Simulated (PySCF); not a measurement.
# C7H14Si: NMR shielding calculation

System: C7H14Si, SMILES C=C[SiH]1CCCCC1.
Method: GIAO PBE0/pcSseg-1 NMR shielding, non-relativistic, gas phase (PySCF 2.14.0).

The geometry comes from this level: PBE0-D3(BJ)/def2-SVP. Figures and captions count atoms from 1; the log counts them from 0 in places.

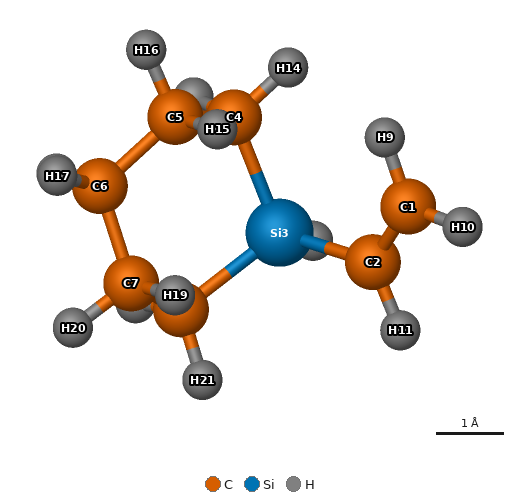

Fig. 1: The input geometry (ball-and-stick view, seen at a tilt; atoms are numbered from 1 in the order of the input). Bond lengths as drawn: C–C 1.34 to 1.53 Å, C–H 1.10 to 1.11 Å, C–Si 1.88 to 1.89 Å and H–Si 1.50 Å.

## The input
```
{"job": {"xc": "PBE0", "basis": "pcSseg-1", "kind": "nmr", "pop": false}, "charge": 0, "multiplicity": 1}
C      2.916033     0.907494    -0.354003
C      2.250910    -0.061468     0.285899
Si     0.792807    -1.009640    -0.418978
C      0.270637    -0.321468    -2.096198
C     -0.489087     1.003417    -1.945330
C     -1.685033     0.932072    -0.994632
C     -1.325870     0.630020     0.461145
C     -0.728722    -0.766190     0.673119
H      2.651100     1.218062    -1.370980
H      3.759817     1.438398     0.101900
H      2.581178    -0.313070     1.304506
H      1.156889    -2.462104    -0.503153
H     -0.386038    -1.074292    -2.568631
H      1.134438    -0.208626    -2.772521
H      0.200196     1.786511    -1.582042
H     -0.836770     1.346495    -2.934810
H     -2.227877     1.890644    -1.036725
H     -2.394393     0.165622    -1.359103
H     -0.610144     1.394347     0.815301
H     -2.226951     0.749994     1.086507
H     -0.483439    -0.934408     1.735090
H     -1.472245    -1.537532     0.402538
```

The first line tells a small driver script what to run in PySCF; the rest is the geometry in Å.

Machine: 1 CPU thread, shared host.

Launched with:
```bash
OMP_NUM_THREADS=1 python <driver script> task.json out
```

## Log
```
coarse grid: 17912 points
cycle   1  E = -564.0375568108  dE =  6.294e-01  |g| = 4.996e-01  |ddm| = 4.085e+00
cycle   2  E = -564.0097858821  dE =  2.777e-02  |g| = 6.031e-01  |ddm| = 9.768e-01
cycle   3  E = -564.1051901474  dE = -9.540e-02  |g| = 5.980e-02  |ddm| = 5.899e-01
cycle   4  E = -564.1058626898  dE = -6.725e-04  |g| = 2.900e-02  |ddm| = 7.990e-02
cycle   5  E = -564.1060506689  dE = -1.880e-04  |g| = 1.139e-02  |ddm| = 3.042e-02
cycle   6  E = -564.1060832906  dE = -3.262e-05  |g| = 2.832e-03  |ddm| = 1.115e-02
cycle   7  E = -564.1060853892  dE = -2.099e-06  |g| = 2.971e-04  |ddm| = 2.664e-03
final grid: 165592 points
cycle   8  E = -564.1554134210  dE = -4.339e-05  |g| = 9.025e-03  |ddm| = 3.545e-02
cycle   9  E = -564.1554017576  dE =  1.166e-05  |g| = 1.131e-02  |ddm| = 1.771e-02
cycle  10  E = -564.1554350412  dE = -3.328e-05  |g| = 6.999e-04  |ddm| = 1.024e-02
cycle  11  E = -564.1554351509  dE = -1.097e-07  |g| = 2.138e-04  |ddm| = 9.354e-04
cycle  12  E = -564.1554351622  dE = -1.131e-08  |g| = 6.325e-05  |ddm| = 2.592e-04
cycle  13  E = -564.1554351631  dE = -8.333e-10  |g| = 3.267e-05  |ddm| = 8.591e-05
cycle  14  E = -564.1554351633  dE = -2.715e-10  |g| = 5.002e-06  |ddm| = 2.694e-05
```

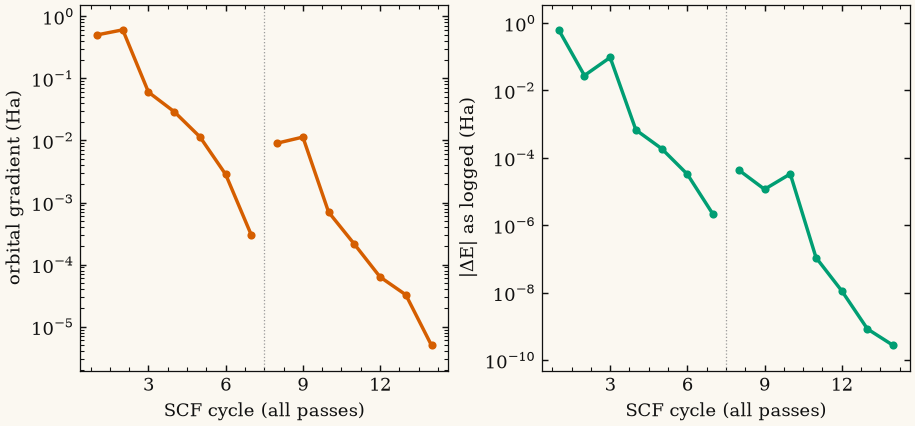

Fig. 2: Convergence of the self-consistent field: orbital gradient and size of the energy change against the SCF cycle. The dotted line marks the change from a coarse to the final integration grid. The first 7 cycles use a coarse grid, the final grid takes over at cycle 8, and the field converges after 14 cycles in all.

```
converged SCF energy = -564.1554351633

GIAO shielding tensors (ppm)
atom      isotropic    diamagn.    paramagn.     s11        s22        s33       span
  0 C       40.759     253.927    -213.168    -88.370     46.649    163.999    252.369
  1 C       40.967     261.920    -220.953    -79.580     29.597    172.884    252.464
  2 Si     381.407     881.205    -499.798    349.409    391.406    403.407     53.998
  3 C      176.299     253.720     -77.421    159.072    179.339    190.484     31.412
  4 C      158.334     246.635     -88.301    151.310    156.208    167.484     16.174
  5 C      152.596     246.782     -94.186    148.447    153.540    155.801      7.355
  6 C      159.053     246.944     -87.891    151.640    156.071    169.448     17.808
  7 C      172.332     252.779     -80.447    157.427    178.669    180.901     23.474
  8 H       25.117      31.811      -6.695     21.432     23.974     29.944      8.513
  9 H       24.839      27.802      -2.963     21.779     24.191     28.549      6.770
 10 H       24.922      30.878      -5.956     22.970     24.491     27.307      4.337
 11 H       26.920      29.097      -2.176     23.681     24.538     32.543      8.862
 12 H       30.679      30.939      -0.260     26.990     28.018     37.029     10.039
 13 H       30.237      30.732      -0.495     26.676     26.898     37.137     10.461
 14 H       29.879      31.984      -2.105     26.068     29.054     34.516      8.449
 15 H       29.440      29.061       0.379     23.766     27.848     36.705     12.939
 16 H       29.703      29.487       0.216     24.479     27.952     36.678     12.199
 17 H       30.184      30.639      -0.455     26.488     28.592     35.471      8.983
 18 H       29.967      32.252      -2.285     27.005     28.402     34.493      7.487
 19 H       29.455      30.356      -0.901     23.637     27.834     36.894     13.257
 20 H       30.485      31.847      -1.362     26.210     27.473     37.772     11.562
 21 H       30.647      31.646      -0.999     27.044     28.191     36.706      9.662
```

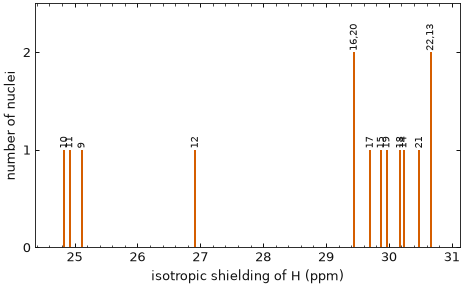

Fig. 3: Isotropic shieldings of the hydrogen nuclei in this fixed geometry, labelled by atom number; shielding grows to the right, so chemical shift grows to the left. The least shielded is H10 (24.8 ppm), the most shielded H13 (30.7 ppm).

## Results in brief

| quantity | value |
| --- | --- |
| outcome | converged |
| total energy | −564.155435 hartree |
| HOMO | −7.53 eV |
| LUMO | −0.27 eV |
| dipole moment | 0.62 D |
| isotropic shielding, C | 40.8 to 176.3 ppm |
| isotropic shielding, Si | 381.4 ppm |
| isotropic shielding, H | 24.8 to 30.7 ppm |
| wall time | 58 s |
| peak memory | 1.3 GiB |

Hardware used: one thread of Arm Neoverse N1. The machine was shared with other jobs.
